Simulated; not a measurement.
# Photoemission of amorphous SiO, part 2 of 6

How wide do site differences make the core lines of amorphous SiO?

DFT, PBE, plane-wave PAW, default files, scalar-relativistic.

So far. Step 2 (Dynamics at 3400 K): Beyond half the shortest lattice vector, 4.2 Å, g(r) counts periodic images.

## 3. Dynamics at 1870 K

A short run with the thermostat set to 1870 K, starting from rest and too brief to equilibrate, lets it settle further; the cutoff and mesh are cut down, since only a plausible structure is wanted.

File input.yaml:

```yaml
crystal:
  lattice:
    - [8.4942445963, 0.0, 0.0]
    - [0.0, 8.4942445963, 0.0]
    - [0.0, 0.0, 8.4942445963]
  atoms:
    - { symbol: Si, position: [0.95229418, 0.7043735373, 0.8745685242] }
    - { symbol: Si, position: [0.0154820485, 0.6241744932, 0.2831486965] }
    - { symbol: Si, position: [0.9311110991, 0.0887856049, 0.7849058499] }
    - { symbol: Si, position: [0.527061853, 0.8035034361, 0.4265844897] }
    - { symbol: Si, position: [0.4904615035, 0.5889819587, 1.0148848242] }
    - { symbol: Si, position: [0.2505701294, 0.5259931244, 0.717075124] }
    - { symbol: Si, position: [0.6536167811, 0.5660195748, 0.6483836882] }
    - { symbol: Si, position: [0.80714197, 0.2965957719, 0.1902968598] }
    - { symbol: Si, position: [0.1170786235, 0.0715871291, 1.1480637583] }
    - { symbol: Si, position: [-0.0445070348, 0.8382687234, 0.546564049] }
    - { symbol: Si, position: [0.3810140426, 0.2472832748, 1.1191604116] }
    - { symbol: Si, position: [0.7618569776, 0.5791666763, 0.1040524961] }
    - { symbol: Si, position: [0.3706164029, 0.1746308744, 0.7399570549] }
    - { symbol: Si, position: [0.7157495729, 0.0615626863, 0.1807293112] }
    - { symbol: Si, position: [0.1977468422, 0.7730324394, 1.1145554868] }
    - { symbol: Si, position: [0.8077375165, 0.2939418739, 0.5741132162] }
    - { symbol: Si, position: [0.6632050166, 1.0780298002, 0.6688326579] }
    - { symbol: Si, position: [0.2230591015, 0.8270576574, 0.5192106988] }
    - { symbol: O, position: [0.0479093621, 0.088980701, 0.9410464779] }
    - { symbol: O, position: [0.3165255685, 0.356880276, 0.6651475798] }
    - { symbol: O, position: [0.7517265581, 0.0006344922, -0.0038434453] }
    - { symbol: O, position: [0.6352887002, 0.9290133515, 0.3388821367] }
    - { symbol: O, position: [0.427306539, 0.2486470825, 0.919251188] }
    - { symbol: O, position: [0.4232525438, 0.5635920056, 0.8535146417] }
    - { symbol: O, position: [0.5778031954, 0.9220927875, 0.5868924644] }
    - { symbol: O, position: [0.8863400044, 0.8179770254, 0.7520194027] }
    - { symbol: O, position: [0.9857366911, 0.1628995658, 0.2485635743] }
    - { symbol: O, position: [0.3498852219, -0.124512049, 0.3575762085] }
    - { symbol: O, position: [0.9696091152, 0.2656395482, 0.7071529837] }
    - { symbol: O, position: [0.0673330865, 0.5378200213, 0.79360276] }
    - { symbol: O, position: [0.3804613498, 0.7242269857, 0.0771648042] }
    - { symbol: O, position: [0.61164578, 0.6207952124, 0.4522137442] }
    - { symbol: O, position: [0.2403191609, 0.628175843, 0.5532945791] }
    - { symbol: O, position: [0.1046100745, 0.7678068569, 0.9576569286] }
    - { symbol: O, position: [-0.2505854762, 0.3496512426, 0.3753184558] }
    - { symbol: O, position: [0.5345186445, 0.4249956987, 0.1382287367] }
kpoints:
  mp_grid: { grid: [1, 1, 1] }
scf:
  occupations: { method: fermi_dirac, width: 0.1 }
  n_extra_bands: 24
hamiltonian:
  xc: pbe
  pseudopotentials: { kind: paw }
output:
  forces: true
basis:
  ecutwfc: 320
md:
  timestep: 1.5
  n_steps: 120
  ensemble: nvt_langevin
  temperature: 1870
  seed: 1
```

Run with:

```console
$ dft run input.yaml --threads 8 --pin off --max-ram 40960MiB --backend cuda --events-out ev --progress --plain --runs-dir out
```

Numbers of over 12 decimals in the logs are rounded to 6 here.

The log of the run:

```text
[...]
Crystal: 36 atoms, lattice volume = 612.878 Å³
Basis set: ecut = 320 eV, 8025 PW (Γ), exchange–correlation on 100×100×100 points (8 copies of the dense FFT grid, shifted against one another)
Bands: 114, of which v1, the nominal top of the filled ones, is band 90 counted from 1 (89 counted from 0)
Symmetry: 1 space group operations
k-points: 1
[...]
SCF iter   1: F=—  HF=-21649.537602 eV  |F-HF|=—  |Δ(HF+E_count)|=         —  Δρ=1.13e-2  dr2=7.80e-1  ethr=1.77e-3  ⟨swp⟩=7.0  Hψ=585  notcnv=0  defer=1
[...]
SCF iter   2: F=—  HF=-21649.610755 eV  |F-HF|=—  |Δ(HF+E_count)|=   7.32e-2  Δρ=9.12e-3  dr2=1.26e0  ethr=4.33e-4  ⟨swp⟩=3.0  Hψ=251  notcnv=0  defer=6
[...]
SCF iter  11: F=-21649.433053 eV  HF=-21649.433053 eV  |F-HF|=5.44e-9  |Δ(HF+E_count)|=   1.49e-8  Δρ=2.14e-6  dr2=2.80e-8  ethr=2.00e-11  ⟨swp⟩=3.0  Hψ=430  notcnv=0
SCF 1 converged in 11 iterations: F = -21649.433053 eV  dr2 = 2.80e-8
[...]
md step     0: t =     0.00 fs  T =     0.0 K  F+E_penalty+E_count = -21649.43305250 eV  E_kin = 0.000000 eV  (11 SCF iters)
[...]
SCF 2 converged in 8 iterations: F = -21649.680281 eV  dr2 = 8.93e-9
[...]
md step     1: t =     1.50 fs  T =   106.8 K  F+E_penalty+E_count = -21649.68028112 eV  E_kin = 0.496775 eV  (8 SCF iters)
[...]
SCF 3 converged in 9 iterations: F = -21650.396104 eV  dr2 = 1.47e-8
[...]
SCF 5 converged in 10 iterations: F = -21652.475380 eV  dr2 = 7.77e-9
[...]
SCF 7 converged in 7 iterations: F = -21654.457857 eV  dr2 = 2.24e-8
[...]
SCF 9 converged in 7 iterations: F = -21655.502211 eV  dr2 = 1.34e-8
[...]
SCF 11 converged in 10 iterations: F = -21655.338725 eV  dr2 = 3.14e-8
[...]
SCF 13 converged in 7 iterations: F = -21655.168096 eV  dr2 = 3.31e-8
[...]
SCF 15 converged in 8 iterations: F = -21656.100581 eV  dr2 = 9.51e-9
[...]
SCF 17 converged in 8 iterations: F = -21657.314873 eV  dr2 = 4.70e-9
[...]
SCF 19 converged in 8 iterations: F = -21657.766185 eV  dr2 = 5.87e-9
[...]
SCF 21 converged in 11 iterations: F = -21657.539905 eV  dr2 = 1.87e-8
[...]
SCF 23 converged in 7 iterations: F = -21657.303714 eV  dr2 = 2.85e-8
[...]
SCF 25 converged in 8 iterations: F = -21657.289780 eV  dr2 = 6.07e-9
[...]
SCF 27 converged in 8 iterations: F = -21657.046231 eV  dr2 = 1.13e-8
[...]
SCF 29 converged in 8 iterations: F = -21656.570958 eV  dr2 = 7.00e-9
[...]
SCF 31 converged in 10 iterations: F = -21656.234221 eV  dr2 = 1.48e-8
[...]
SCF 32 converged in 8 iterations: F = -21656.306147 eV  dr2 = 5.39e-9
md step    31: t =    46.50 fs  T =  1894.6 K  F+E_penalty+E_count = -21656.30614670 eV  E_kin = 8.816448 eV  (8 SCF iters)
[... from here on, the SCF cycles and remarks between the steps are left out ...]
md step    32: t =    48.00 fs  T =  1869.7 K  F+E_penalty+E_count = -21656.47707160 eV  E_kin = 8.700382 eV  (7 SCF iters)
md step    33: t =    49.50 fs  T =  2016.0 K  F+E_penalty+E_count = -21656.64998061 eV  E_kin = 9.380968 eV  (8 SCF iters)
md step    34: t =    51.00 fs  T =  2072.9 K  F+E_penalty+E_count = -21656.74705107 eV  E_kin = 9.645753 eV  (8 SCF iters)
md step    35: t =    52.50 fs  T =  2028.2 K  F+E_penalty+E_count = -21656.72943835 eV  E_kin = 9.438075 eV  (8 SCF iters)
md step    36: t =    54.00 fs  T =  2037.8 K  F+E_penalty+E_count = -21656.64980280 eV  E_kin = 9.482585 eV  (8 SCF iters)
md step    37: t =    55.50 fs  T =  1962.0 K  F+E_penalty+E_count = -21656.53864839 eV  E_kin = 9.129841 eV  (7 SCF iters)
md step    38: t =    57.00 fs  T =  1981.3 K  F+E_penalty+E_count = -21656.45788526 eV  E_kin = 9.219906 eV  (8 SCF iters)
md step    39: t =    58.50 fs  T =  1947.0 K  F+E_penalty+E_count = -21656.42257795 eV  E_kin = 9.060277 eV  (8 SCF iters)
md step    40: t =    60.00 fs  T =  2031.6 K  F+E_penalty+E_count = -21656.45895319 eV  E_kin = 9.453654 eV  (10 SCF iters)
md step    41: t =    61.50 fs  T =  2007.4 K  F+E_penalty+E_count = -21656.56259375 eV  E_kin = 9.341062 eV  (8 SCF iters)
md step    42: t =    63.00 fs  T =  2106.7 K  F+E_penalty+E_count = -21656.61404577 eV  E_kin = 9.803320 eV  (7 SCF iters)
md step    43: t =    64.50 fs  T =  2157.1 K  F+E_penalty+E_count = -21656.53601982 eV  E_kin = 10.037917 eV  (8 SCF iters)
md step    44: t =    66.00 fs  T =  2082.8 K  F+E_penalty+E_count = -21656.40840057 eV  E_kin = 9.692039 eV  (7 SCF iters)
md step    45: t =    67.50 fs  T =  2146.6 K  F+E_penalty+E_count = -21656.30411171 eV  E_kin = 9.988965 eV  (9 SCF iters)
md step    46: t =    69.00 fs  T =  2102.2 K  F+E_penalty+E_count = -21656.30521898 eV  E_kin = 9.782124 eV  (8 SCF iters)
md step    47: t =    70.50 fs  T =  2237.3 K  F+E_penalty+E_count = -21656.42381664 eV  E_kin = 10.411193 eV  (8 SCF iters)
md step    48: t =    72.00 fs  T =  2290.5 K  F+E_penalty+E_count = -21656.58992296 eV  E_kin = 10.658509 eV  (8 SCF iters)
md step    49: t =    73.50 fs  T =  2425.1 K  F+E_penalty+E_count = -21656.75107273 eV  E_kin = 11.284918 eV  (8 SCF iters)
md step    50: t =    75.00 fs  T =  2339.4 K  F+E_penalty+E_count = -21656.81616183 eV  E_kin = 10.886200 eV  (9 SCF iters)
md step    51: t =    76.50 fs  T =  2436.7 K  F+E_penalty+E_count = -21656.76009229 eV  E_kin = 11.338866 eV  (8 SCF iters)
[...]
SCF iter   1: F=—  HF=-21656.578195 eV  |F-HF|=—  |Δ(HF+E_count)|=         —  Δρ=6.80e-4  dr2=1.21e-3  ethr=9.42e-6  ⟨swp⟩=5.0  Hψ=370  notcnv=0  defer=4
[...]
SCF iter   7: F=-21656.578947 eV  HF=-21656.578947 eV  |F-HF|=3.34e-9  |Δ(HF+E_count)|=   1.14e-8  Δρ=1.36e-6  dr2=9.63e-9  ethr=2.00e-11  ⟨swp⟩=4.0  Hψ=371  notcnv=0
SCF 53 converged in 7 iterations: F = -21656.578947 eV  dr2 = 9.63e-9
md step    52: t =    78.00 fs  T =  2215.6 K  F+E_penalty+E_count = -21656.57894659 eV  E_kin = 10.309961 eV  (7 SCF iters)
[...]
SCF iter   1: F=—  HF=-21656.314550 eV  |F-HF|=—  |Δ(HF+E_count)|=         —  Δρ=7.48e-4  dr2=1.96e-3  ethr=6.71e-6  ⟨swp⟩=5.0  Hψ=346  notcnv=0  defer=4
[...]
SCF iter   2: F=—  HF=-21656.314432 eV  |F-HF|=—  |Δ(HF+E_count)|=   1.18e-4  Δρ=4.05e-4  dr2=1.20e-3  ethr=1.09e-6  ⟨swp⟩=2.0  Hψ=222  notcnv=0  defer=4
[...]
SCF iter
```

Elapsed: 23 s, on 1 × NVIDIA GB200 with 8 threads of Arm Neoverse V2, shared host; peak memory 1 GiB.

The trajectory, sampled:

| time (fs) | T (K) | potential (meV/atom) |
| --- | --- | --- |
| 0.0 | 0 | 0.0 |
| 12.0 | 1663 | -168.6 |
| 24.0 | 2244 | -218.9 |
| 36.0 | 2029 | -218.2 |
| 48.0 | 1870 | -195.7 |
| 60.0 | 2032 | -195.2 |
| 72.0 | 2290 | -198.8 |
| 84.0 | 1713 | -165.2 |
| 96.0 | 1902 | -214.4 |
| 108.0 | 1708 | -235.8 |
| 120.0 | 1569 | -219.4 |
| 132.0 | 1914 | -256.6 |
| 144.0 | 1479 | -236.7 |
| 156.0 | 1833 | -278.4 |
| 168.0 | 2005 | -304.1 |
| 180.0 | 1774 | -238.2 |

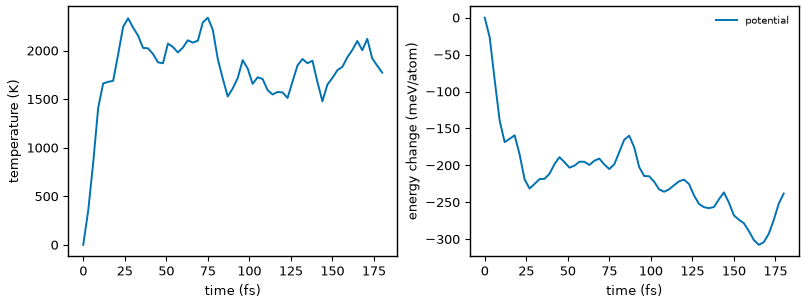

Temperature and energies against time.

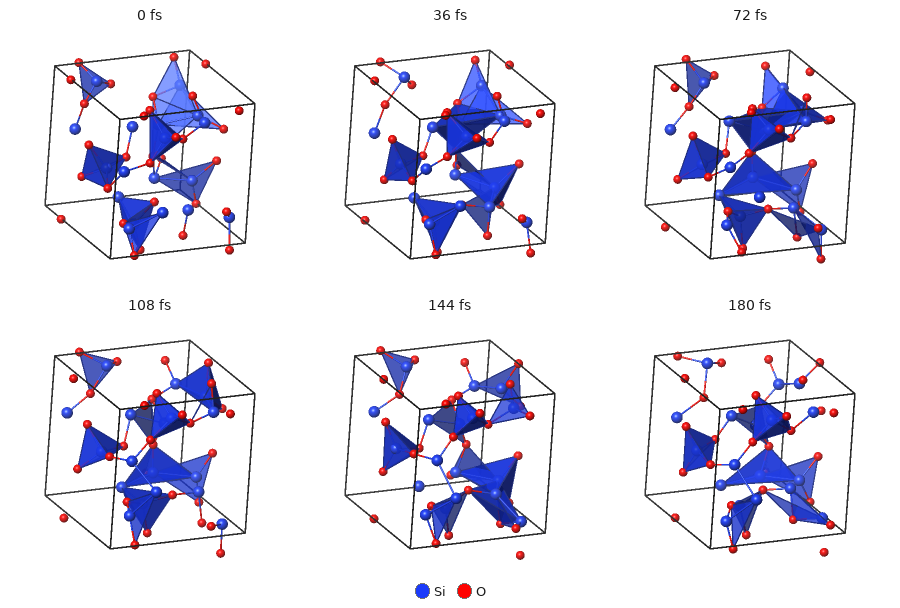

6 frames of the run. Bonds to atoms that aren't drawn are left out.

Mean square displacement at the end: Si 0.47 Å², O 0.77 Å².

Positions (Å) and forces (eV/Å) at 180.0 fs:

```xyz
36
Lattice="8.494 0.000 0.000 0.000 8.494 0.000 0.000 0.000 8.494" Properties=species:S:1:pos:R:3:forces:R:3 pbc="T T T"
Si    8.111    5.320    7.832    1.055    1.021   -4.036
Si   -0.122    5.839    2.738   -0.045   -0.601   -1.349
Si    8.142    0.679    6.018   -2.262   -2.412    2.048
Si    5.031    7.186    3.912   -3.537   -0.481    3.005
Si    3.874    4.823    9.223   -0.873    1.753   -2.274
Si    2.048    4.106    6.560    1.793   -1.698   -0.567
Si    5.648    4.815    5.519    1.206    0.576    1.082
Si    6.483    2.315    1.269    3.381   -1.408    0.027
Si    1.136    0.937    9.084   -1.367    1.096   -1.719
Si   -0.328    6.987    4.705   -0.377    0.500    2.174
Si    2.988    2.135   10.312   -0.861   -3.800   -0.725
Si    6.633    4.680    0.907   -1.572    0.900    1.887
Si    2.962    1.023    6.350   -1.181    2.857   -0.050
Si    5.244    0.438    1.248   -2.784   -1.734    0.972
Si    1.314    6.931    9.485    0.929    0.400    1.937
Si    6.724    2.704    4.303    2.235   -0.733    0.998
Si    5.619    9.166    7.036    0.613   -0.108   -3.098
Si    1.901    6.337    4.152    1.967   -0.864    1.292
O     0.843    0.818    7.093    1.362   -0.233    1.110
O     2.368    2.675    5.636    0.961   -1.375    2.714
O     5.408   -0.419   -0.226   -0.155   -0.180    1.707
O     5.311    7.816    2.556    2.139    2.401   -5.250
O     2.478    2.079    8.603   -1.871   -2.257    0.167
O     3.341    4.554    7.618   -1.149   -0.057    0.378
O     5.367    7.803    5.316    0.396    2.501    2.116
O     7.364    5.779    6.080    0.914   -0.308    0.674
O     7.925    1.257    0.847    0.980    1.185    0.116
O     3.305   -1.342    3.714   -1.004   -1.150    1.068
O     8.069    1.775    4.882   -0.856    2.580   -1.274
O     0.499    3.974    7.375    1.954    1.121   -0.930
O     2.672    5.975    1.337    1.518   -1.036   -0.928
O     5.713    5.738    4.163   -0.556   -1.898   -1.522
O     2.381    5.045    5.209   -1.180    1.828   -0.042
O     0.770    6.645    7.979   -2.308   -2.373   -0.975
O    -1.886    1.825    2.964   -1.023    1.331   -1.840
O     3.856    3.425    1.537    1.560    2.657    1.107
```

The pair distribution g(r) has structure finer than the step of the table below, so its rows give means over 0.5 Å, whole bins alone (the curve runs from 0.0372 to 5.91 Å). Peaks (Å: height): Si–Si 2.56: 2.23, 2.71: 1.51, 3.16: 1.62, 3.31: 1.57, 4.42: 1.50, 5.46: 1.56, 5.61: 1.43; Si–O 1.60: 6.94, 3.68: 1.87; O–O 2.64: 3.64, 3.75: 0.827, 4.13: 1.10, 4.50: 1.33, 4.79: 1.43, 5.09: 1.50.

From the last frames. The pair distribution g(r) by r; means over each step:

| r (Å) | Si–Si | Si–O | O–O |
| --- | --- | --- | --- |
| 1.0 | 0 | 0 | 0 |
| 1.5 | 0 | 2.69 | 0 |
| 2.0 | 0.0509 | 1.19 | 0.0642 |
| 2.5 | 1.24 | 0.0986 | 1.66 |
| 3.0 | 1.07 | 0.542 | 1.55 |
| 3.5 | 0.746 | 1.43 | 0.521 |
| 4.0 | 0.960 | 1.15 | 0.684 |
| 4.5 | 1.24 | 0.943 | 1.01 |
| 5.0 | 1.01 | 0.907 | 1.09 |
| 5.5 | 1.13 | 1.01 | 0.887 |

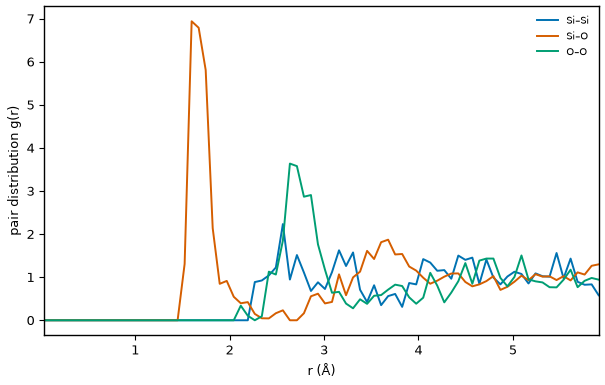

Pair distribution g(r), plotted against r.

Beyond half the shortest lattice vector, 4.2 Å, g(r) counts periodic images.

Numbers from this step:

```yaml
free_energy: -21658.0078 eV
energy_at_zero_smearing: -21657.9470 eV
smearing_term_ts: 0.1216 eV
fermi_energy: 4.707 eV
gap_by_band_count: 0.4737 eV
```

[end of part 2 of 6]

[Logs are printed without paths, hosts, clocks, repeated set-up lines and the standing remarks that a program may print on its own settings, such as how far it seeks lower states.]

[Hosts, paths, dates, database ids (printed as entryN), source tags and the programs' standing remarks are cut or masked in the printed files.]

[Maps of the electrostatic potential energy from the program leave out the sawtooth potential of an applied field or a dipole correction, so their vacuum need not be flat; work functions include it.]
